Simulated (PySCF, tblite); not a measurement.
# C2H10NO2 radical, a radical with neighbours as drawn: interaction energy, part 2 of 3

tblite 0.8.0 and PySCF 2.14.0. Atoms count from 0, parts from 1. Earlier steps stand in the parts before.

## (4) Counterpoise and decomposition: wB97M-D3(BJ)/def2-SVPD

Job settings and geometry (Å):

```
{"job": {"kind": "inter", "xc": "wB97M-D3(BJ)", "basis": "def2-SVPD", "pairs": false}, "charge": 0, "multiplicity": 2, "parts": [{"atoms": "0-2", "charge": 0, "multiplicity": 2}, {"atoms": "3-8", "charge": 0, "multiplicity": 1}, {"atoms": "9-14", "charge": 0, "multiplicity": 1}]}
N      0.054197     1.918653     0.155033
H     -0.428243     1.401673    -0.574094
H      1.046427     1.901638    -0.063307
C     -0.992593     1.723740     3.274879
O     -0.265689     2.836939     3.446233
H     -0.869799     0.968527     4.051244
H     -0.075524     1.410518     1.033402
H     -1.943523     1.797489     2.735077
H     -0.485904     3.493117     2.739993
C     -1.969077     4.831597     0.834172
O     -0.756607     4.277378     1.272109
H     -2.374714     5.460581     1.637923
H     -2.717973     4.056419     0.595860
H     -1.825737     5.464266    -0.058001
H     -0.486656     3.517675     0.694593
```

With the program's defaults for keys left out, this is: wB97M-D3(BJ)/def2-SVPD interaction energy, counterpoise and uncorrected, gas phase.

Log:

```text
part 1, own basis, geometry of the cluster
coarse grid: 10064 points
cycle   1  E = -55.8366227924  dE = -2.151e-01  |g| = 1.262e-01  |ddm| = 1.164e+00
cycle   2  E = -55.8456310319  dE = -9.008e-03  |g| = 4.119e-02  |ddm| = 3.071e-01
cycle   3  E = -55.8463238235  dE = -6.928e-04  |g| = 1.415e-02  |ddm| = 4.844e-02
cycle   4  E = -55.8464429756  dE = -1.192e-04  |g| = 5.607e-03  |ddm| = 2.945e-02
cycle   5  E = -55.8464717336  dE = -2.876e-05  |g| = 1.202e-03  |ddm| = 1.227e-02
cycle   6  E = -55.8464742408  dE = -2.507e-06  |g| = 1.811e-04  |ddm| = 5.035e-03
final grid: 21736 points
cycle   7  E = -55.8464749860  dE = -5.651e-08  |g| = 8.917e-05  |ddm| = 4.982e-04
cycle   8  E = -55.8464749991  dE = -1.308e-08  |g| = 4.495e-05  |ddm| = 2.075e-04
cycle   9  E = -55.8464750034  dE = -4.305e-09  |g| = 1.722e-05  |ddm| = 1.787e-04
cycle  10  E = -55.8464750036  dE = -2.007e-10  |g| = 2.832e-06  |ddm| = 2.614e-05
converged SCF energy = -55.8464750036

part 2, own basis, geometry of the cluster
coarse grid: 20248 points
cycle   1  E = -115.3909699301  dE =  4.662e-02  |g| = 5.623e-01  |ddm| = 2.450e+00
cycle   2  E = -115.3619333069  dE =  2.904e-02  |g| = 6.998e-01  |ddm| = 1.168e+00
cycle   3  E = -115.4891965948  dE = -1.273e-01  |g| = 6.662e-02  |ddm| = 6.823e-01
cycle   4  E = -115.4898096891  dE = -6.131e-04  |g| = 3.942e-02  |ddm| = 9.359e-02
cycle   5  E = -115.4902223452  dE = -4.127e-04  |g| = 8.860e-03  |ddm| = 4.585e-02
cycle   6  E = -115.4902444731  dE = -2.213e-05  |g| = 9.089e-04  |ddm| = 1.178e-02
cycle   7  E = -115.4902450905  dE = -6.174e-07  |g| = 2.543e-04  |ddm| = 3.776e-03
final grid: 43904 points
cycle   8  E = -115.4901965124  dE = -4.903e-08  |g| = 1.267e-04  |ddm| = 2.220e-03
cycle   9  E = -115.4901965176  dE = -5.242e-09  |g| = 1.428e-04  |ddm| = 5.919e-04
cycle  10  E = -115.4901965222  dE = -4.645e-09  |g| = 2.379e-05  |ddm| = 1.318e-04
cycle  11  E = -115.4901965232  dE = -9.130e-10  |g| = 8.138e-06  |ddm| = 2.081e-04
converged SCF energy = -115.4901965232

part 3, own basis, geometry of the cluster
coarse grid: 20248 points
cycle   1  E = -115.6059028078  dE =  3.425e-02  |g| = 5.169e-01  |ddm| = 2.408e+00
cycle   2  E = -115.6029777033  dE =  2.925e-03  |g| = 5.661e-01  |ddm| = 7.331e-01
cycle   3  E = -115.6595191650  dE = -5.654e-02  |g| = 2.841e-02  |ddm| = 3.507e-01
cycle   4  E = -115.6596917530  dE = -1.726e-04  |g| = 6.697e-03  |ddm| = 3.190e-02
cycle   5  E = -115.6597046552  dE = -1.290e-05  |g| = 2.160e-03  |ddm| = 1.157e-02
cycle   6  E = -115.6597058840  dE = -1.229e-06  |g| = 4.843e-04  |ddm| = 3.404e-03
final grid: 43904 points
cycle   7  E = -115.6596981060  dE = -7.299e-08  |g| = 3.676e-04  |ddm| = 1.567e-03
cycle   8  E = -115.6596981218  dE = -1.578e-08  |g| = 2.897e-04  |ddm| = 7.156e-04
cycle   9  E = -115.6596981399  dE = -1.812e-08  |g| = 3.317e-05  |ddm| = 2.792e-04
cycle  10  E = -115.6596981402  dE = -2.771e-10  |g| = 1.626e-05  |ddm| = 4.622e-05
converged SCF energy = -115.6596981402

part 1, own basis, relaxed alone
coarse grid: 10064 points
cycle   1  E = -55.8368869543  dE = -2.312e-01  |g| = 1.272e-01  |ddm| = 1.129e+00
cycle   2  E = -55.8461552710  dE = -9.268e-03  |g| = 4.050e-02  |ddm| = 2.858e-01
cycle   3  E = -55.8468311082  dE = -6.758e-04  |g| = 1.380e-02  |ddm| = 4.669e-02
cycle   4  E = -55.8469459197  dE = -1.148e-04  |g| = 5.839e-03  |ddm| = 2.724e-02
cycle   5  E = -55.8469765671  dE = -3.065e-05  |g| = 1.265e-03  |ddm| = 1.143e-02
cycle   6  E = -55.8469794001  dE = -2.833e-06  |g| = 1.917e-04  |ddm| = 4.877e-03
final grid: 21736 points
cycle   7  E = -55.8469865194  dE = -6.475e-08  |g| = 9.683e-05  |ddm| = 5.833e-04
cycle   8  E = -55.8469865346  dE = -1.512e-08  |g| = 5.067e-05  |ddm| = 2.196e-04
cycle   9  E = -55.8469865392  dE = -4.599e-09  |g| = 3.015e-05  |ddm| = 1.575e-04
cycle  10  E = -55.8469865400  dE = -8.171e-10  |g| = 2.542e-06  |ddm| = 6.123e-05
converged SCF energy = -55.8469865400

part 2, own basis, relaxed alone
coarse grid: 20248 points
cycle   1  E = -115.6072623207  dE =  5.699e-02  |g| = 5.187e-01  |ddm| = 2.416e+00
cycle   2  E = -115.6054142422  dE =  1.848e-03  |g| = 5.616e-01  |ddm| = 7.255e-01
cycle   3  E = -115.6608224215  dE = -5.541e-02  |g| = 2.810e-02  |ddm| = 3.493e-01
cycle   4  E = -115.6609912201  dE = -1.688e-04  |g| = 6.491e-03  |ddm| = 3.135e-02
cycle   5  E = -115.6610035534  dE = -1.233e-05  |g| = 2.045e-03  |ddm| = 1.130e-02
cycle   6  E = -115.6610046517  dE = -1.098e-06  |g| = 4.683e-04  |ddm| = 3.238e-03
final grid: 43904 points
cycle   7  E = -115.6609776372  dE = -6.564e-08  |g| = 3.534e-04  |ddm| = 1.348e-03
cycle   8  E = -115.6609776521  dE = -1.495e-08  |g| = 2.705e-04  |ddm| = 7.180e-04
cycle   9  E = -115.6609776681  dE = -1.604e-08  |g| = 2.840e-05  |ddm| = 2.688e-04
cycle  10  E = -115.6609776684  dE = -2.053e-10  |g| = 1.448e-05  |ddm| = 4.038e-05
converged SCF energy = -115.6609776684

part 3, own basis, relaxed alone: E = -115.6609776684 (as before)

cluster
final grid: 109544 points
cycle   1  E = -287.0967208003  dE = -3.750e-01  |g| = 2.205e-01  |ddm| = 3.284e+00
cycle   2  E = -287.1859451637  dE = -8.922e-02  |g| = 1.479e-01  |ddm| = 1.033e+00
cycle   3  E = -287.2073445409  dE = -2.140e-02  |g| = 7.025e-02  |ddm| = 3.898e-01
cycle   4  E = -287.2171082880  dE = -9.764e-03  |g| = 3.056e-02  |ddm| = 6.927e-01
cycle   5  E = -287.2178128127  dE = -7.045e-04  |g| = 9.660e-03  |ddm| = 1.482e-01
cycle   6  E = -287.2179523868  dE = -1.396e-04  |g| = 4.278e-03  |ddm| = 1.045e-01
cycle   7  E = -287.2179746137  dE = -2.223e-05  |g| = 1.876e-03  |ddm| = 3.901e-02
cycle   8  E = -287.2179786710  dE = -4.057e-06  |g| = 8.379e-04  |ddm| = 1.613e-02
cycle   9  E = -287.2179795008  dE = -8.298e-07  |g| = 2.442e-04  |ddm| = 5.821e-03
cycle  10  E = -287.2179796328  dE = -1.320e-07  |g| = 1.549e-04  |ddm| = 2.293e-03
cycle  11  E = -287.2179796531  dE = -2.027e-08  |g| = 4.980e-05  |ddm| = 6.454e-04
cycle  12  E = -287.2179796575  dE = -4.403e-09  |g| = 1.990e-05  |ddm| = 3.043e-04
cycle  13  E = -287.2179796582  dE = -7.250e-10  |g| = 6.106e-06  |ddm| = 1.243e-04
converged SCF energy = -287.2179796582

part 1 in the basis of the cluster
final grid: 109544 points
cycle   1  E = -55.8487929452  dE = -2.321e-03  |g| = 7.861e-03  |ddm| = 1.141e+00
cycle   2  E = -55.8488725168  dE = -7.957e-05  |g| = 1.816e-03  |ddm| = 2.325e-01
cycle   3  E = -55.8488775800  dE = -5.063e-06  |g| = 1.027e-03  |ddm| = 5.959e-02
cycle   4  E = -55.8488781204  dE = -5.405e-07  |g| = 1.404e-04  |ddm| = 5.449e-03
cycle   5  E = -55.8488781641  dE = -4.369e-08  |g| = 4.686e-05  |ddm| = 1.765e-03
cycle   6  E = -55.8488781745  dE = -1.037e-08  |g| = 3.093e-05  |ddm| = 2.656e-04
cycle   7  E = -55.8488781824  dE = -7.881e-09  |g| = 1.830e-05  |ddm| = 2.024e-04
cycle   8  E = -55.8488781862  dE = -3.850e-09  |g| = 5.783e-06  |ddm| = 1.979e-04
cycle   9  E = -55.8488781865  dE = -2.745e-10  |g| = 1.147e-06  |ddm| = 6.337e-05
converged SCF energy = -55.8488781865

part 2 in the basis of the cluster
final grid: 109544 points
cycle   1  E = -115.4930755162  dE = -2.915e-03  |g| = 1.214e-02  |ddm| = 2.521e+00
cycle   2  E = -115.4932349772  dE = -1.595e-04  |g| = 3.825e-03  |ddm| = 9.087e-01
cycle   3  E = -115.4932549621  dE = -1.998e-05  |g| = 1.531e-03  |ddm| = 3.449e-01
cycle   4  E = -115.4932559476  dE = -9.855e-07  |g| = 8.233e-04  |ddm| = 1.875e-02
cycle   5  E = -115.4932563447  dE = -3.971e-07  |g| = 1.513e-04  |ddm| = 9.995e-03
cycle   6  E = -115.4932563713  dE = -2.665e-08  |g| = 9.468e-05  |ddm| = 1.684e-03
cycle   7  E = -115.4932563768  dE = -5.484e-09  |g| = 3.889e-05  |ddm| = 5.337e-04
cycle   8  E = -115.4932563783  dE = -1.436e-09  |g| = 8.361e-06  |ddm| = 3.788e-04
cycle   9  E = -115.4932563784  dE = -1.277e-10  |g| = 1.485e-06  |ddm| = 1.077e-04
converged SCF energy = -115.4932563784

part 3 in the basis of the cluster
final grid: 109544 points
cycle   1  E = -115.6608693704  dE = -1.175e-03  |g| = 6.413e-03  |ddm| = 1.066e+00
cycle   2  E = -115.6608883331  dE = -1.896e-05  |g| = 1.246e-03  |ddm| = 1.547e-01
cycle   3  E = -115.6608889795  dE = -6.464e-07  |g| = 8.473e-04  |ddm| = 2.709e-02
cycle   4  E = -115.6608891225  dE = -1.430e-07  |g| = 1.608e-04  |ddm| = 1.756e-03
cycle   5  E = -115.6608891298  dE = -7.242e-09  |g| = 5.771e-05  |ddm| = 7.708e-04
cycle   6  E = -115.6608891309  dE = -1.144e-09  |g| = 9.988e-06  |ddm| = 2.278e-04
cycle   7  E = -115.6608891310  dE = -6.267e-11  |g| = 2.430e-06  |ddm| = 4.781e-05
converged SCF energy = -115.6608891310

Interaction energy (kcal/mol)
  counterpoise     -138.182
  uncorrected      -142.384
  dispersion part    -3.295
  deformation       108.156
  binding           -30.026

Decomposition of the uncorrected value (kcal/mol)
  electrostatic    -138.418
  Pauli             310.719
  orbital          -311.390
  dispersion         -3.295

Charge of each part in the cluster: 0.007 0.004 -0.011
```

It took 1.9 min on 1 thread of Arm Neoverse V2, shared host; peak memory 0.62 GiB.

Contacts at this geometry (a selection, picked against the atoms' radii; other short pairs can be missing):

```csv
atoms,distance (Å),kind (by distance and angle),angle (°)
N0···H6,1.02,bonding distance,–
H8···O10,1.69,hydrogen bond,165
H14···N0,1.77,hydrogen bond,162
```

The decomposition goes in steps from the parts' own densities: electrostatics between them unchanged, then the rise on making their orbitals orthogonal (called Pauli here; it holds the exchange-correlation between the parts too, so it can be small or negative at long range), then orbital relaxation, then the dispersion term. Charges of the parts share the cluster's density out in proportion to the parts' own densities.

The SCF energies in the log hold no dispersion term; the tabulated energies do.

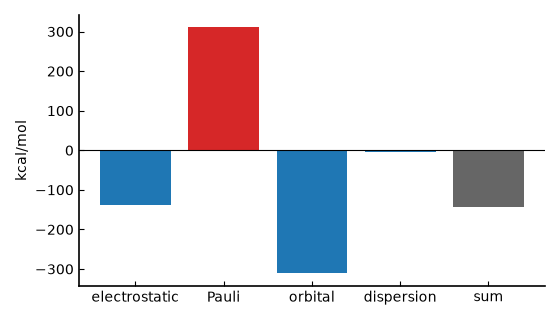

The terms of the uncorrected interaction energy.

The parts:

```csv
part,SMILES,deformation (kcal/mol),HOMO alone (eV),charge in the cluster (e)
1,[NH2],0.32,-11.24,0.007
2,CO,107.0,-10.57,0.004
3,CO,0.81,-10.57,-0.011
```

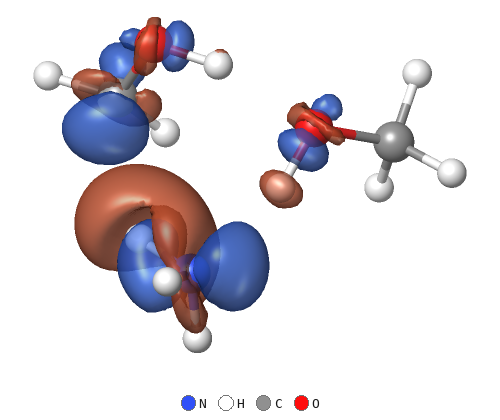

Density of the cluster less that of its parts, at ±0.06 e/Å³ (gain blue, loss red).

At this geometry H6 has moved to N0 of another part (1.02 Å), so this energy is mostly that of cutting a chemical bond between strained fragments, not an intermolecular interaction.

[end of part 2 of 3]
